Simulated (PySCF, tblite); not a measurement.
**C5H12AlAsO: geometry, infrared bands and NMR shifts**

Aim: predict the infrared bands and NMR shifts of C5H12AlAsO (`[H][As@OH25+]([H])([H])[Al@@H-]([CH2]C)[C](=C)C=O`).

Programs: tblite 0.8.0 and PySCF 2.14.0, with density-fitted response routines of our own. Each step states its level of theory. These are calculated values for one molecule in the gas phase, unless marked as measured. Atoms count from 0, in the outputs and in this text.

**1. The starting structure**

20 atoms, charge 0, multiplicity 1; geometry from: force field or distance geometry start.

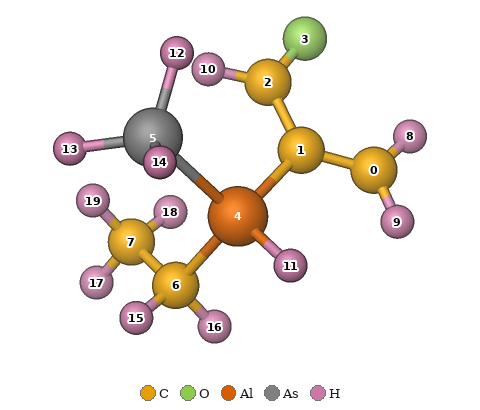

The starting geometry (carbon amber, oxygen green, aluminium orange, arsenic grey, hydrogen pink), atoms numbered.

**2. Optimising the geometry with GFN2-xTB**

The job: settings as JSON, then the geometry in Å.

```
{"job": {"kind": "relax", "xc": "GFN2-xTB", "basis": "xTB"}, "charge": 0, "multiplicity": 1}
C      2.079300    -1.541400     1.081700
C      1.424300    -0.727000     0.225800
C      1.686000    -0.773900    -1.213100
O      2.538600    -1.535700    -1.721300
Al     0.043400     0.500700     0.933900
As     0.114400     2.606200    -0.317100
C     -1.763400    -0.324400     0.714600
C     -2.008800    -0.775300    -0.709200
H      2.822900    -2.243400     0.735300
H      1.855100    -1.512000     2.148600
H      1.107500    -0.127700    -1.877800
H      0.311000     0.791000     2.474400
H      1.383200     2.611100    -1.218000
H     -1.165700     2.719800    -1.194300
H      0.181400     3.803700     0.701900
H     -2.531600     0.423400     1.023200
H     -1.833200    -1.195600     1.406000
H     -3.036700    -1.215700    -0.792400
H     -1.280100    -1.555800    -1.000500
H     -1.932700     0.082800    -1.404500
```

The run is started by

```console
$ OMP_NUM_THREADS=1 python probes_run.py task.json out
```

This one command runs all jobs of the session in turn.

Output:

```text
step      E/eV     max force
  0    -657.88125    3.978
  1    -658.12413    3.849
  2    -658.38372    1.297
  3    -658.73562    1.492
  4    -658.95970    1.554
  5    -659.07901    1.043
  6    -659.13087    0.460
  7    -659.15706    0.377
  8    -659.17221    0.395
  9    -659.18494    0.326
 10    -659.19878    0.298
 11    -659.21293    0.357
 12    -659.22464    0.317
 13    -659.23366    0.273
 14    -659.24134    0.270
 15    -659.24913    0.242
 16    -659.25629    0.206
 17    -659.26215    0.193
 18    -659.26795    0.214
 19    -659.27434    0.284
 20    -659.28000    0.289
 21    -659.28382    0.164
 22    -659.28620    0.128
 23    -659.28817    0.128
 24    -659.29057    0.173
 25    -659.29375    0.206
 26    -659.29787    0.178
 27    -659.30272    0.216
 28    -659.30733    0.173
 29    -659.31107    0.142
 30    -659.31445    0.152
 31    -659.31787    0.171
 32    -659.32127    0.183
 33    -659.32388    0.108
 34    -659.32545    0.084
 35    -659.32650    0.081
 36    -659.32763    0.083
 37    -659.32898    0.087
 38    -659.33029    0.089
 39    -659.33133    0.063
 40    -659.33217    0.070
 41    -659.33303    0.077
 42    -659.33412    0.076
 43    -659.33550    0.091
 44    -659.33694    0.100
 45    -659.33808    0.086
 46    -659.33881    0.062
 47    -659.33929    0.042
 48    -659.33966    0.053
 49    -659.34002    0.046
 50    -659.34039    0.055
 51    -659.34089    0.065
 52    -659.34163    0.064
 53    -659.34273    0.086
 54    -659.34396    0.091
 55    -659.34506    0.068
 56    -659.34595    0.068
 57    -659.34681    0.075
 58    -659.34785    0.073
 59    -659.34913    0.077
 60    -659.35060    0.085
 61    -659.35240    0.106
 62    -659.35478    0.146
 63    -659.35756    0.162
 64    -659.36045    0.124
 65    -659.36340    0.139
 66    -659.36617    0.145
 67    -659.36942    0.158
 68    -659.37293    0.102
 69    -659.37634    0.129
 70    -659.37805    0.140
 71    -659.38046    0.147
 72    -659.38280    0.135
 73    -659.38440    0.131
 74    -659.38636    0.121
 75    -659.38812    0.133
 76    -659.38964    0.077
 77    -659.39056    0.062
 78    -659.39139    0.076
 79    -659.39221    0.068
 80    -659.39330    0.082
 81    -659.39473    0.093
 82    -659.39654    0.108
 83    -659.39850    0.090
 84    -659.40029    0.105
 85    -659.40199    0.109
 86    -659.40390    0.131
 87    -659.40630    0.136
 88    -659.40875    0.157
 89    -659.41060    0.083
 90    -659.41165    0.106
 91    -659.41252    0.068
 92    -659.41368    0.068
 93    -659.41487    0.074
 94    -659.41587    0.074
 95    -659.41664    0.070
 96    -659.41752    0.079
 97    -659.41860    0.073
 98    -659.41979    0.103
 99    -659.42085    0.128
100    -659.42163    0.154
101    -659.42236    0.070
102    -659.42302    0.059
103    -659.42354    0.072
104    -659.42441    0.079
105    -659.42513    0.059
106    -659.42572    0.050
107    -659.42617    0.059
108    -659.42666    0.071
109    -659.42736    0.075
110    -659.42831    0.091
111    -659.42943    0.065
112    -659.43064    0.117
113    -659.43186    0.108
114    -659.43287    0.147
115    -659.43399    0.081
116    -659.43499    0.064
117    -659.43569    0.051
118    -659.43639    0.064
119    -659.43713    0.088
120    -659.43797    0.075
121    -659.43889    0.091
122    -659.43977    0.106
123    -659.44009    0.166
124    -659.44089    0.091
125    -659.44125    0.076
126    -659.44177    0.047
127    -659.44224    0.067
128    -659.44297    0.094
129    -659.44382    0.096
130    -659.44458    0.059
131    -659.44508    0.047
132    -659.44555    0.076
133    -659.44620    0.074
134    -659.44723    0.075
135    -659.44871    0.065
136    -659.45030    0.072
137    -659.45161    0.165
138    -659.45288    0.087
139    -659.45391    0.062
140    -659.45490    0.050
141    -659.45530    0.051
142    -659.45574    0.060
143    -659.45610    0.066
144    -659.45646    0.069
145    -659.45686    0.065
146    -659.45731    0.057
147    -659.45774    0.042
148    -659.45807    0.043
149    -659.45839    0.055
150    -659.45871    0.046
151    -659.45906    0.037
152    -659.45929    0.039
153    -659.45940    0.025
154    -659.45946    0.015
155    -659.45952    0.019
156    -659.45959    0.028
157    -659.45967    0.034
158    -659.45975    0.045
159    -659.45985    0.042
160    -659.46000    0.047
161    -659.46022    0.049
162    -659.46051    0.052
163    -659.46085    0.048
164    -659.46117    0.038
165    -659.46146    0.050
166    -659.46173    0.055
167    -659.46199    0.045
168    -659.46220    0.033
169    -659.46234    0.030
170    -659.46243    0.025
171    -659.46248    0.017
172    -659.46251    0.009
```

The steps of the relaxation: (not every step is listed)

| step | energy from step 0 (eV) | largest force (eV/Å) |
| --- | --- | --- |
| 0 | 0.0000 | 3.9780 |
| 1 | -0.2429 | 3.8489 |
| 2 | -0.5025 | 1.2971 |
| 3 | -0.8544 | 1.4917 |
| 4 | -1.0784 | 1.5541 |
| 5 | -1.1978 | 1.0431 |
| 6 | -1.2496 | 0.4601 |
| 7 | -1.2758 | 0.3774 |
| 8 | -1.2910 | 0.3945 |
| 23 | -1.4069 | 0.1285 |
| 38 | -1.4490 | 0.0891 |
| 53 | -1.4615 | 0.0857 |
| 68 | -1.4917 | 0.1024 |
| 83 | -1.5172 | 0.0904 |
| 98 | -1.5385 | 0.1034 |
| 113 | -1.5506 | 0.1075 |
| 128 | -1.5617 | 0.0939 |
| 143 | -1.5748 | 0.0661 |
| 158 | -1.5785 | 0.0450 |
| 167 | -1.5807 | 0.0446 |
| 168 | -1.5810 | 0.0330 |
| 169 | -1.5811 | 0.0296 |
| 170 | -1.5812 | 0.0251 |
| 171 | -1.5812 | 0.0173 |
| 172 | -1.5813 | 0.0092 |

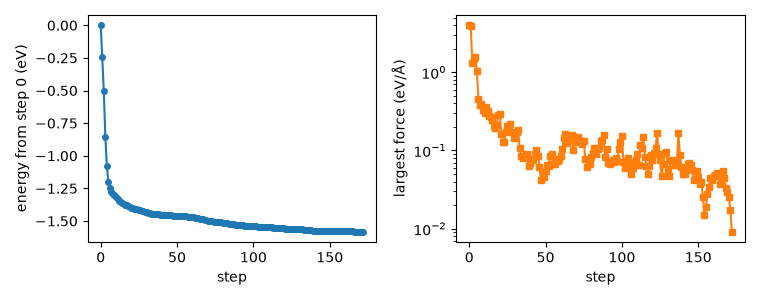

Energy and largest force along the relaxation.

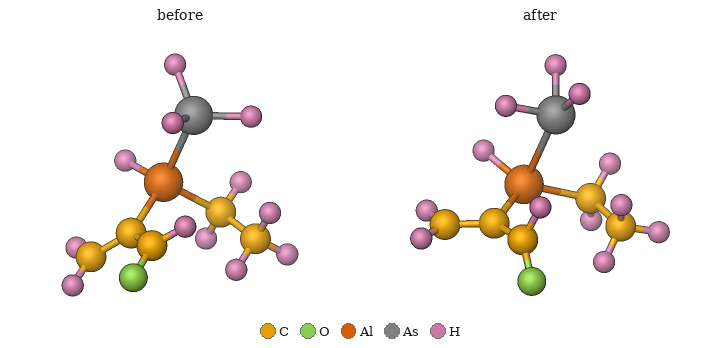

The geometry before (left) and after (right).

Distances of close pairs at the start and the end, largest changes first:

| bond | before (Å) | after (Å) | change (Å) |
| --- | --- | --- | --- |
| Al4–As5 | 2.450 | 2.692 | +0.242 |
| As5–H14 | 1.574 | 1.489 | -0.085 |
| As5–H12 | 1.556 | 1.484 | -0.072 |
| As5–H13 | 1.556 | 1.501 | -0.055 |
| C2–O3 | 1.251 | 1.203 | -0.048 |
| C1–Al4 | 1.979 | 2.023 | +0.045 |
| C2–H10 | 1.093 | 1.137 | +0.045 |
| Al4–H11 | 1.590 | 1.557 | -0.034 |

The end geometry stands in the next job.

**3. Harmonic vibrations with GFN2-xTB**

The job: settings as JSON, then the geometry in Å.

```
{"job": {"kind": "ir", "xc": "GFN2-xTB", "basis": "xTB"}, "charge": 0, "multiplicity": 1}
C      2.492383    -1.020737     0.942990
C      1.426723    -0.848932     0.159531
C      1.422665    -1.015694    -1.280349
O      1.438809    -2.031577    -1.924575
Al    -0.116970    -0.022324     1.173421
As     0.068225     2.210663    -0.318793
C     -2.045275    -0.368759     0.759209
C     -2.116323    -0.839778    -0.706391
H      3.469726    -1.309999     0.581086
H      2.403277    -0.856887     2.013877
H      1.301922    -0.012705    -1.802621
H      0.431974     0.662191     2.459079
H      1.498841     2.425578     0.013355
H      0.202547     3.047472    -1.557881
H     -0.312397     3.409386     0.478827
H     -2.641360     0.555888     0.857881
H     -2.557446    -1.108072     1.387882
H     -3.144691    -0.961200    -1.044942
H     -1.601495    -1.792539    -0.828284
H     -1.626283    -0.111297    -1.366339
```

Output:

```text
mode    cm-1     km/mol
  1      39.2      2.12
  2      47.7      2.35
  3      52.7      0.36
  4      72.1      0.26
  5      81.1      1.34
  6      97.5      0.76
  7     104.1      0.32
  8     129.7      0.18
  9     138.1      1.65
 10     159.6      9.39
 11     173.8      2.75
 12     196.1      2.08
 13     214.1      2.29
 14     244.6     18.83
 15     301.7      3.45
 16     408.1     32.98
 17     447.7     69.08
 18     518.3     39.47
 19     565.4     80.08
 20     581.3    213.57
 21     658.7    345.64
 22     790.7     21.74
 23     890.0     11.88
 24     896.1     13.65
 25     897.2     26.28
 26     942.1     20.05
 27     957.3    340.79
 28     959.1     15.30
 29     994.7     94.90
 30    1015.6      4.59
 31    1020.7     92.06
 32    1102.1     57.94
 33    1207.4      4.14
 34    1220.9      2.28
 35    1360.1     27.63
 36    1398.4      3.16
 37    1401.3      0.96
 38    1450.1      1.95
 39    1479.1      2.62
 40    1491.9      3.20
 41    1631.6     24.51
 42    1718.3    408.93
 43    1754.4    473.71
 44    1909.6    651.86
 45    1998.0    590.10
 46    2039.2    430.68
 47    2415.1    309.66
 48    2818.5     63.81
 49    2892.1     72.40
 50    2904.8     35.80
 51    2972.2     14.25
 52    2999.3     44.99
 53    3008.0     19.40
 54    3049.3     37.19
```

The strongest bands and the atoms that carry them (share of the mass-weighted mode):

| cm⁻¹ | km/mol | atoms |
| --- | --- | --- |
| 659 | 345.6 | H11 44 %, Al4 30 %, C6 15 % |
| 957 | 340.8 | H13 34 %, H14 29 %, H12 25 % |
| 1718 | 408.9 | H11 94 % |
| 1754 | 473.7 | C2 59 %, O3 35 % |
| 1910 | 651.9 | H13 99 % |
| 1998 | 590.1 | H14 97 % |
| 2039 | 430.7 | H12 97 % |
| 2415 | 309.7 | H10 95 % |

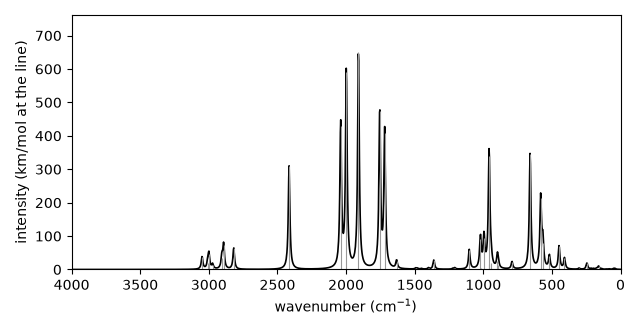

The infrared spectrum from these modes, unscaled. Lines are broadened to a width of 14 cm⁻¹ (Lorentzian).

**4. Shielding tensors: PBE0/pcSseg-1**

Settings changed since step 3:

```diff
@@ -1,2 +1,2 @@
-{"job": {"kind": "ir", "xc": "GFN2-xTB", "basis": "xTB"}, "charge": 0, "multiplicity": 1}
+{"job": {"kind": "nmr", "xc": "PBE0", "basis": "pcSseg-1"}, "charge": 0, "multiplicity": 1}
 C      2.492383    -1.020737     0.942990
```

Method: GIAO PBE0/pcSseg-1 NMR shielding, non-relativistic, gas phase.

Output:

```text
coarse grid: 74432 points
cycle   1  E = -2750.0559858831  dE = -1.286e-01  |g| = 1.088e+00  |ddm| = 4.018e+00
cycle   2  E = -2749.5498660686  dE =  5.061e-01  |g| = 1.845e+00  |ddm| = 2.688e+00
cycle   3  E = -2750.1928188921  dE = -6.430e-01  |g| = 4.307e-01  |ddm| = 2.319e+00
cycle   4  E = -2750.2258014341  dE = -3.298e-02  |g| = 1.095e-01  |ddm| = 3.964e-01
cycle   5  E = -2750.2280128738  dE = -2.211e-03  |g| = 3.960e-02  |ddm| = 1.229e-01
cycle   6  E = -2750.2283681826  dE = -3.553e-04  |g| = 1.515e-02  |ddm| = 4.408e-02
cycle   7  E = -2750.2284233995  dE = -5.522e-05  |g| = 3.752e-03  |ddm| = 1.558e-02
cycle   8  E = -2750.2284267055  dE = -3.306e-06  |g| = 9.092e-04  |ddm| = 4.356e-03
final grid: 156680 points
cycle   9  E = -2750.2284970327  dE =  2.452e-07  |g| = 1.613e-03  |ddm| = 3.543e-03
cycle  10  E = -2750.2284954773  dE =  1.555e-06  |g| = 3.267e-03  |ddm| = 3.703e-03
cycle  11  E = -2750.2284975357  dE = -2.058e-06  |g| = 2.669e-04  |ddm| = 2.511e-03
cycle  12  E = -2750.2284975488  dE = -1.311e-08  |g| = 2.463e-05  |ddm| = 2.088e-04
cycle  13  E = -2750.2284975490  dE = -1.605e-10  |g| = 8.652e-06  |ddm| = 3.517e-05
converged SCF energy = -2750.2284975490

GIAO shielding tensors (ppm)
atom      isotropic    diamagn.    paramagn.     s11        s22        s33       span
  0 C       50.518     249.098    -198.581    -57.338     42.254    166.637    223.974
  1 C        7.930     267.635    -259.705    -96.261    -12.822    132.873    229.134
  2 C      -13.507     249.021    -262.528   -118.399    -10.533     88.412    206.811
  3 O     -323.348     395.771    -719.118   -935.330   -383.556    348.842   1284.171
  4 Al     371.151     797.594    -426.443    300.780    345.584    467.090    166.310
  5 As    1915.545    2879.374    -963.829   1861.169   1935.798   1949.669     88.500
  6 C      177.193     250.980     -73.786    169.235    179.114    183.231     13.996
  7 C      173.158     249.068     -75.910    167.242    170.203    182.029     14.788
  8 H       25.235      28.600      -3.365     21.603     25.097     29.005      7.403
  9 H       25.590      30.663      -5.073     22.382     24.515     29.874      7.493
 10 H       21.046      30.325      -9.279     18.436     20.196     24.505      6.069
 11 H       26.832      31.159      -4.327     23.834     25.190     31.474      7.640
 12 H       28.860      30.656      -1.796     21.473     23.742     41.364     19.891
 13 H       28.110      28.714      -0.604     21.067     21.857     41.407     20.340
 14 H       28.744      29.419      -0.675     21.316     22.436     42.482     21.166
 15 H       31.228      31.147       0.080     27.786     29.162     36.734      8.948
 16 H       30.853      30.008       0.845     26.008     28.694     37.855     11.847
 17 H       30.151      28.872       1.279     24.841     27.555     38.057     13.216
 18 H       30.508      31.329      -0.821     26.326     28.544     36.653     10.328
 19 H       30.552      32.438      -1.886     25.824     31.479     34.353      8.530
```

Run time: 2 min. Hardware: 1 thread of Arm Neoverse N1, shared host; peak memory 1.1 GiB.

Shifts follow as δ = σ(reference) − σ, with reference shieldings (ppm) from runs at the same level and on the same kind of geometry: 1H TMS 31.72, 13C TMS 186.9, 17O H2O 336.1, 27Al AlH4- 490.0, 75As AsH3 1989. The references are single molecules in the gas phase, so shifts against H2O, NH3, PH3, H3PO4 or CFCl3 are not on the usual liquid scales and can be off by tens of ppm. Shifts against hydride references such as AlH4− lie on their own scale. Atoms listed in one row are averaged.

| atoms | environment | σ (ppm) | δ (ppm) |
| --- | --- | --- | --- |
| C2 | carbon bonded to C, O, H | -13.5 | 200.4 |
| C1 | carbon bonded to 2 C, Al | 7.9 | 179.0 |
| C0 | carbon bonded to C, 2 H | 50.5 | 136.4 |
| C7 | carbon bonded to C, 3 H | 173.2 | 13.8 |
| C6 | carbon bonded to C, Al, 2 H | 177.2 | 9.7 |
| H10 | hydrogen on a carbon bonded to C, O | 21.05 | 10.67 |
| H8 | hydrogen on a carbon bonded to C | 25.23 | 6.48 |
| H9 | hydrogen on a carbon bonded to C | 25.59 | 6.13 |
| H11 | hydrogen on an aluminium bonded to 2 C, As | 26.83 | 4.88 |
| H13 | hydrogen on an arsenic bonded to Al | 28.11 | 3.61 |
| H14 | hydrogen on an arsenic bonded to Al | 28.74 | 2.97 |
| H12 | hydrogen on an arsenic bonded to Al | 28.86 | 2.86 |
| H17, H18, H19 | hydrogen on a carbon bonded to C | 30.40 | 1.31 |
| H16 | hydrogen on a carbon bonded to C, Al | 30.85 | 0.86 |
| H15 | hydrogen on a carbon bonded to C, Al | 31.23 | 0.49 |
| O3 | oxygen bonded to C | -323.3 | 659.4 |
| Al4 | aluminium bonded to 2 C, As, H | 371.2 | 118.8 |
| As5 | arsenic bonded to Al, 3 H | 1916 | 73 |

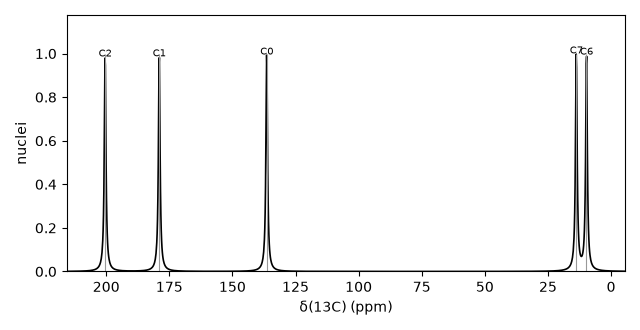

13C lines at the computed shifts, without couplings. Lines are broadened to a width of 0.76 ppm (Lorentzian).

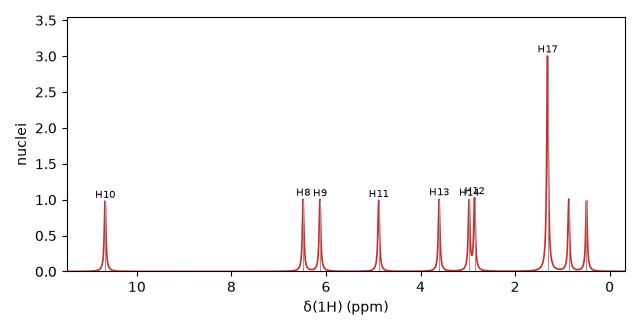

1H lines at the computed shifts, without couplings. Lines are broadened to a width of 0.04 ppm (Lorentzian).

The run also stored atomic charges by several schemes (e):

| atoms | Mulliken | IAO | Hirshfeld | ESP fit |
| --- | --- | --- | --- | --- |
| C0 | -0.09 | -0.27 | -0.08 | -0.56 |
| C1 | -0.61 | -0.36 | -0.15 | -0.04 |
| C2 | 0.30 | 0.27 | 0.11 | 0.44 |
| O3 | -0.36 | -0.39 | -0.24 | -0.46 |
| Al4 | 0.97 | 0.69 | 0.40 | 0.60 |
| As5 | -0.28 | 0.21 | 0.24 | 0.18 |
| C6 | -0.63 | -0.60 | -0.22 | -0.46 |
| C7 | -0.31 | -0.40 | -0.13 | 0.12 |

IAO charges:

C0 -0.27; C1 -0.36; C2 0.27; O3 -0.39; Al4 0.69; As5 0.21; C6 -0.60; C7 -0.40; H8 0.15; H9 0.14; H10 0.06; H11 -0.21; H12 0.01; H13 0.02; H14 0.00; H15 0.13; H16 0.14; H17 0.14; H18 0.14; H19 0.11

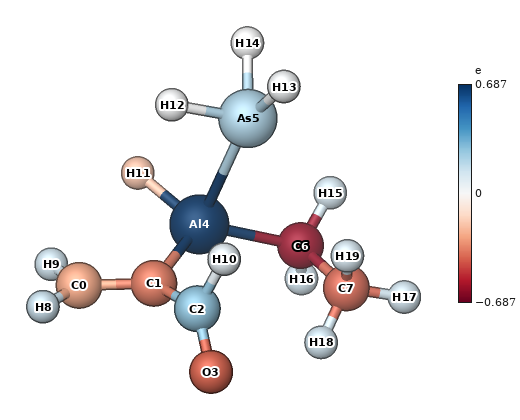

IAO charges, as colours on the atoms.

Mayer bond orders: C0–C1 1.96, C1–C2 1.00, C2–O3 2.01, C1–Al4 0.66, Al4–As5 0.19, Al4–C6 0.84, C6–C7 1.03.

The fields below are evaluated on a grid from the run's orbitals.

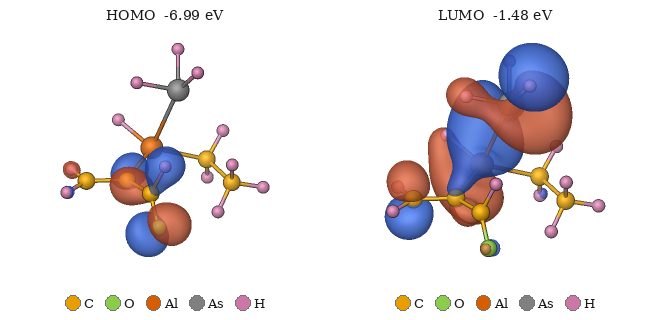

Frontier orbitals at PBE0/pcSseg-1; each surface holds 70 % of the orbital's density, blue and red mark the sign.

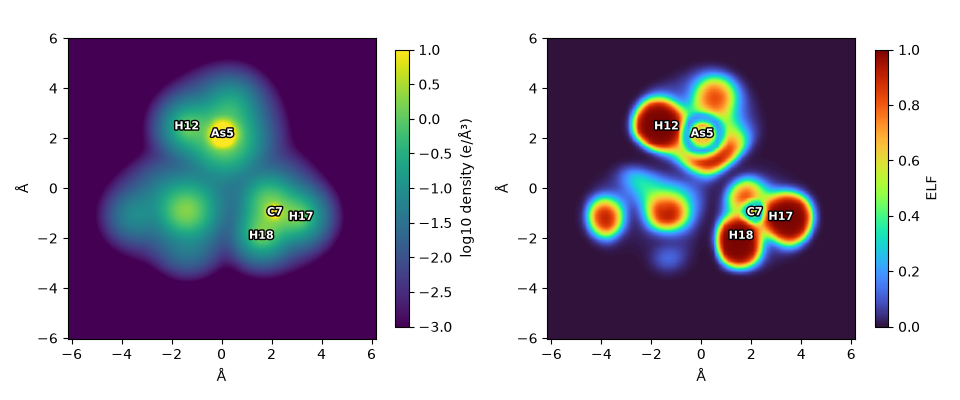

Density (left) and ELF (right) in a plane through or near 5 of the atoms.

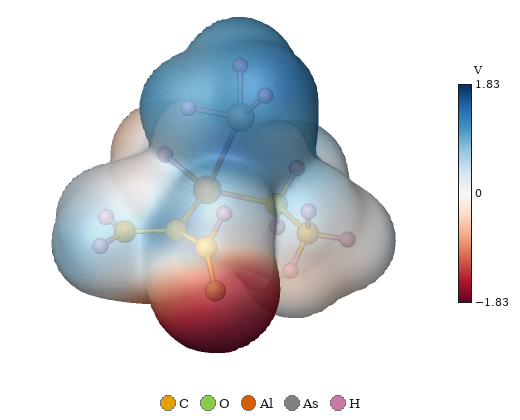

Electrostatic potential on the surface of density 0.002 e/bohr³; red is low, blue high. It runs from -1.83 V near O3 to 1.55 V near Al4.

**5. What came out**

```
                                                              quantity                                                            value
                             strongest single infrared mode (GFN2-xTB)                                            1910 cm⁻¹, 652 km/mol
                                          zero-point energy (GFN2-xTB)                                                    86.9 kcal/mol
                                13C shifts against TMS (PBE0/pcSseg-1)                               200.4, 179.0, 136.4, 13.8, 9.7 ppm
1H shifts against TMS (PBE0/pcSseg-1, means over atoms taken as alike)  10.67, 6.48, 6.13, 4.88, 3.61, 2.97, 2.86, 1.31, 0.86, 0.49 ppm
                                17O shifts against H2O (PBE0/pcSseg-1)                                                        659.4 ppm
                             27Al shifts against AlH4- (PBE0/pcSseg-1)                                                        118.8 ppm
                              75As shifts against AsH3 (PBE0/pcSseg-1)                                                           73 ppm
                                 surface potential, least and greatest                                               -1.83 V and 1.55 V
```

What this shows: Over 172 steps the energy fell by 1.581 eV; of the close pairs, Al4–As5 changed most, 2.450 to 2.692 Å. All 54 modes are real, so the xTB geometry is a minimum. The strongest single mode, at 1910 cm⁻¹, moves mainly H13. Unscaled tight-binding wavenumbers are off by several per cent, some by more. Its intensities can rank the bands wrongly. At PBE0/pcSseg-1: The largest span, 1284 ppm, is at O3, where the paramagnetic term is -719 ppm. By nearest atom (PBE0/pcSseg-1), the HOMO sits on O3 53 %; C1 15 % and the LUMO on Al4 21 %; As5 20 %. Spin-orbit coupling is left out, which matters for shieldings and couplings at and beside the heavy atoms.
